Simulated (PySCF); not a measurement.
**C2H3N3 (SMILES c1c[nH]nn1): density, localisation and related maps**

Input

```
{"job": {"kind": "nmr", "xc": "PBE0", "basis": "pcSseg-1"}, "charge": 0, "multiplicity": 1}
C     -0.887681     0.315121     0.523360
C      0.187483     0.699844    -0.246077
N      0.835081    -0.464733    -0.470099
N      0.218959    -1.491616     0.108522
N     -0.822579    -1.027287     0.710196
H     -1.689812     0.916877     0.944106
H      0.529097     1.656484    -0.630845
H      1.683940    -0.626556    -0.998968
```

Launched as:

```sh
OMP_NUM_THREADS=1 python probes_run.py task.json out
```

Geometry: PBE0-D3(BJ)/def2-SVP.

Level of theory: PySCF 2.14.0, PBE0/pcSseg-1, SCF density, gas phase, non-relativistic.

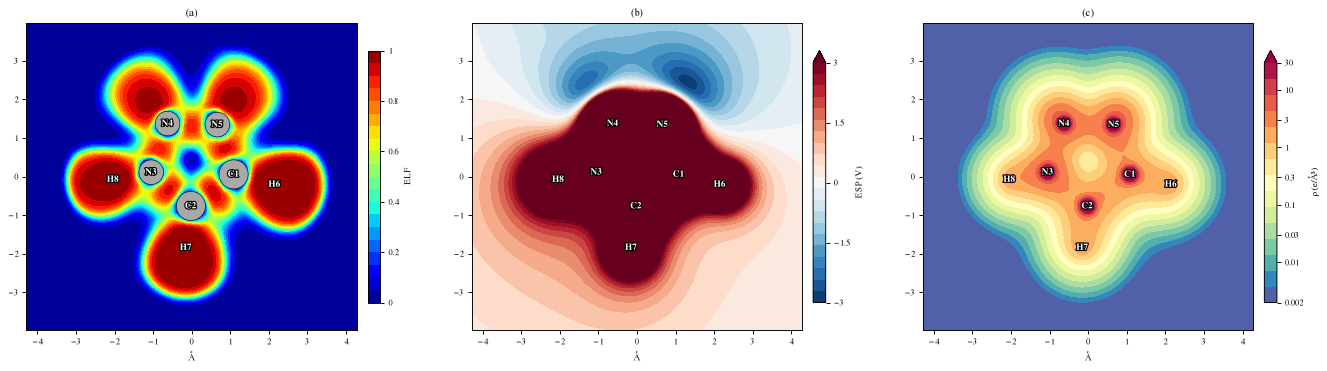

Figure 1. (a) ELF; (b) electrostatic potential; (c) total electron density on the molecular plane. Grey discs cover the atomic cores in the ELF map.

> Read the bonding off the picture.

- The section cuts through C, N and H sites.
- N–N (1.29 Å): ρ is about 2.9 e/Å³ halfway; the ELF peaks at about 0.90 between the atoms; a covalent bond.
- C–N (1.35 Å): ρ at the midpoint is about 2.3 e/Å³; the ELF peaks at about 0.90 between the atoms; a covalent bond.
- C–C (1.38 Å): ρ is about 2.1 e/Å³ halfway; the ELF peaks at about 0.95 between the atoms, as expected for localised, covalent bonding.
- N–H (1.01 Å): ρ is about 2.9 e/Å³ halfway; the ELF climbs to about 1 towards the hydrogen, as it does in any bond to H: an ordinary covalent bond to hydrogen.
- N–N (1.33 Å): the density is about 2.6 e/Å³ at the midpoint; the ELF peaks at about 0.90 between the atoms; a covalent bond.
- The ELF also peaks beside N4 and N5, away from the bonds: lone-pair regions.
- In this plane, outside the dense part of the molecule, the potential is most negative (−2.9 V) near N5.

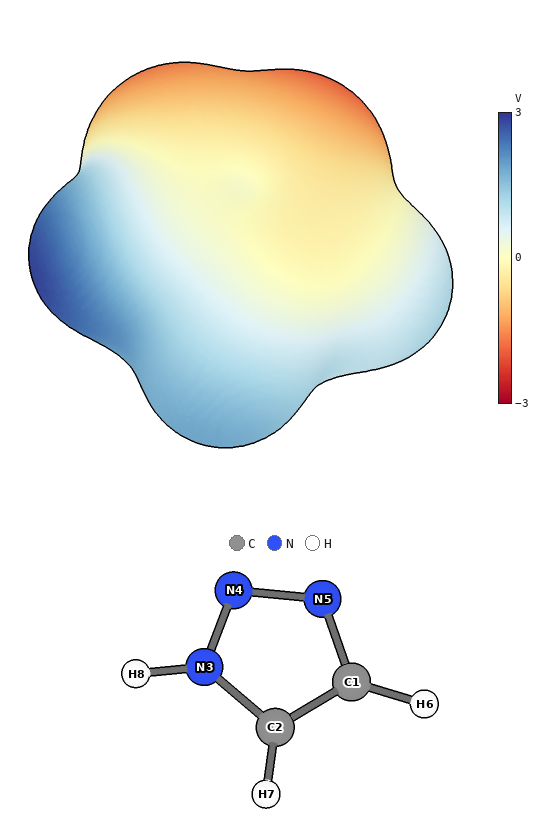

Figure 2. The molecular electrostatic potential painted on the density surface at 0.002 e/bohr³, seen at a tilt; red is negative and blue positive. The bare structure is drawn below in the same view.

> Which sites attract a positive test charge, and which a negative one?

A positive charge is drawn to the negative regions and a negative charge to the positive ones. The most negative region (about −2.1 V) lies over N5, the most positive (about +2.8 V) over H8. N5 is a likely acceptor of a hydrogen bond.

The PBE0/pcSseg-1 NMR shielding run behind this (8 atoms in its input) took 7.2 s of wall time on one thread of Arm Neoverse V1, with a peak memory of 0.48 GiB. The host was shared with other jobs.
